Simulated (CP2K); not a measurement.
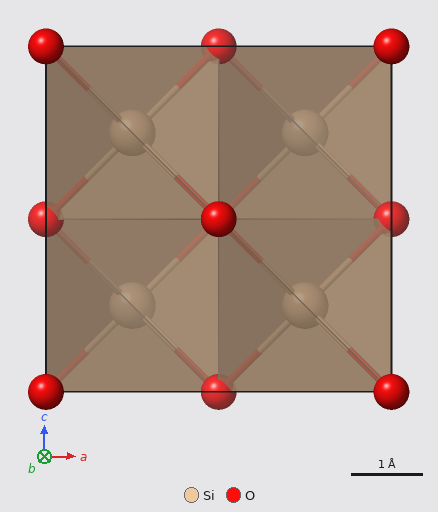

A crystal of SiO (a generated structure, set up in F-43m), before the relaxation. The picture is a polyhedral view of the conventional cell (4 times the calculation's cell), seen along the b axis. Lengths and directions refer to the drawn axes.

The run lets cell and atoms move.

Computed with CP2K 2026.2, Kohn-Sham DFT of a periodic cell, PBE, GTH-PBE with UZH-DZVP basis.

The input:
```
&GLOBAL
  PROJECT sio_vcrelax
  RUN_TYPE CELL_OPT
  PRINT_LEVEL LOW
&END GLOBAL
&FORCE_EVAL
  METHOD QS
  STRESS_TENSOR ANALYTICAL
  &DFT
    BASIS_SET_FILE_NAME BASIS_MOLOPT_UZH
    POTENTIAL_FILE_NAME POTENTIAL_UZH
    &MGRID
      CUTOFF 600
      REL_CUTOFF 60
      NGRIDS 5
    &END MGRID
    &QS
      METHOD GPW
      EPS_DEFAULT 1.0E-10
      EXTRAPOLATION USE_PREV_P
    &END QS
    &KPOINTS
      SCHEME MONKHORST-PACK 7 7 7
      GAMMA_CENTERED T
    &END KPOINTS
    &SCF
      SCF_GUESS ATOMIC
      EPS_SCF 1.0E-6
      MAX_SCF 100
      ADDED_MOS 10
      CHOLESKY OFF
      EPS_EIGVAL 1.0E-7
      &DIAGONALIZATION ON
        ALGORITHM STANDARD
      &END DIAGONALIZATION
      &MIXING ON
        METHOD BROYDEN_MIXING
        ALPHA 0.4
        BETA 1.5
        NBUFFER 8
      &END MIXING
      &SMEAR ON
        METHOD FERMI_DIRAC
        ELECTRONIC_TEMPERATURE 580.23
      &END SMEAR
    &END SCF
    &XC
      &XC_FUNCTIONAL
        &GGA_X_PBE
        &END GGA_X_PBE
        &GGA_C_PBE
        &END GGA_C_PBE
      &END XC_FUNCTIONAL
    &END XC
    &PRINT
      &KPOINTS ON
      &END KPOINTS
      &MULLIKEN ON
        &EACH
          CELL_OPT 0
        &END EACH
        ADD_LAST NUMERIC
      &END MULLIKEN
      &MO ON
        ENERGIES T
        OCCUPATION_NUMBERS T
        &EACH
          QS_SCF 0
          CELL_OPT 0
        &END EACH
        ADD_LAST NUMERIC
      &END MO
      &LOWDIN ON
        &EACH
          CELL_OPT 0
        &END EACH
        ADD_LAST NUMERIC
      &END LOWDIN
      &HIRSHFELD ON
        SHAPE_FUNCTION DENSITY
        &EACH
          CELL_OPT 0
        &END EACH
        ADD_LAST NUMERIC
      &END HIRSHFELD
    &END PRINT
  &END DFT
  &SUBSYS
    &CELL
      A 3.4416866939 0.0000000000 0.0000000000
      B 1.7208433470 2.9805881088 0.0000000000
      C 1.7208433470 0.9935293696 2.8101254182
      PERIODIC XYZ
    &END CELL
    &COORD
      SCALED
      Si  0.7500000000 0.7500000000 0.7500000000
      O   0.0000000000 0.0000000000 0.0000000000
    &END COORD
    &KIND Si
      BASIS_SET DZVP-MOLOPT-PBE-GTH-q4
      POTENTIAL GTH-PBE-q4
    &END KIND
    &KIND O
      BASIS_SET DZVP-MOLOPT-PBE-GTH-q6
      POTENTIAL GTH-PBE-q6
    &END KIND
    &PRINT
      &ATOMIC_COORDINATES ON
      &END ATOMIC_COORDINATES
      &CELL ON
      &END CELL
    &END PRINT
  &END SUBSYS
  &PRINT
    &FORCES ON
    &END FORCES
    &STRESS_TENSOR ON
    &END STRESS_TENSOR
  &END PRINT
&END FORCE_EVAL
&MOTION
  &CELL_OPT
    OPTIMIZER BFGS
    MAX_ITER 40
    MAX_FORCE [eV*angstrom^-1] 0.03
    RMS_FORCE [eV*angstrom^-1] 0.03
    MAX_DR 1.0E-2
    RMS_DR 1.0E-2
    EXTERNAL_PRESSURE [bar] 0.0
    PRESSURE_TOLERANCE [bar] 500
    KEEP_SPACE_GROUP T
  &END CELL_OPT
  &PRINT
    &TRAJECTORY ON
    &END TRAJECTORY
    &CELL ON
    &END CELL
    &FORCES ON
    &END FORCES
    &STRESS ON
    &END STRESS
    &RESTART OFF
    &END RESTART
    &RESTART_HISTORY OFF
    &END RESTART_HISTORY
  &END PRINT
&END MOTION
```

Launched with:
```bash
OMP_NUM_THREADS=1 cp2k.psmp -i sio_vcrelax.inp -o sio_vcrelax.out
```

> What does the optimiser find from here?

The energy falls by 1.2 meV per atom in 4 geometry steps. The atoms keep their places relative to the cell (all moves are under 0.005 Å). Cell: a = c 4.867 → 4.901 Å (+0.7 %), b 4.867 → 4.896 Å (+0.6 %), α 90.0° → 90.1°, β 90.0° → 90.2°, γ 90.0° → 90.1°. Volume +2.0 %. Near-neighbour distances that change, for instance: O–Si 2.108 → 2.124 Å. Within 0.06 Å the space group is F-43m at the start and F-43m at the end; at a tighter tolerance small leftover displacements or strains of the cell lower it.

The end point in the same view:

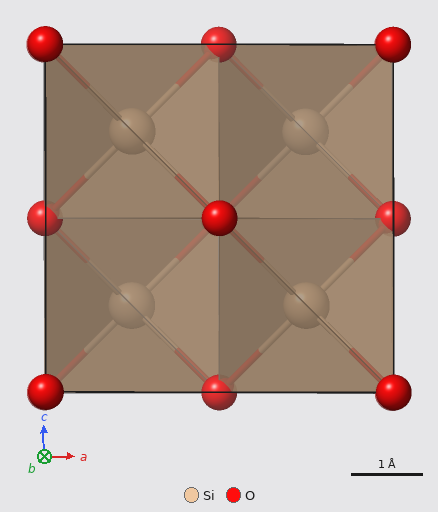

The PBE cell relaxation behind this (2 atoms in its input) needed 66 s (wall time) on one thread of Arm Neoverse V2. The host was shared with other jobs, which can slow a run.
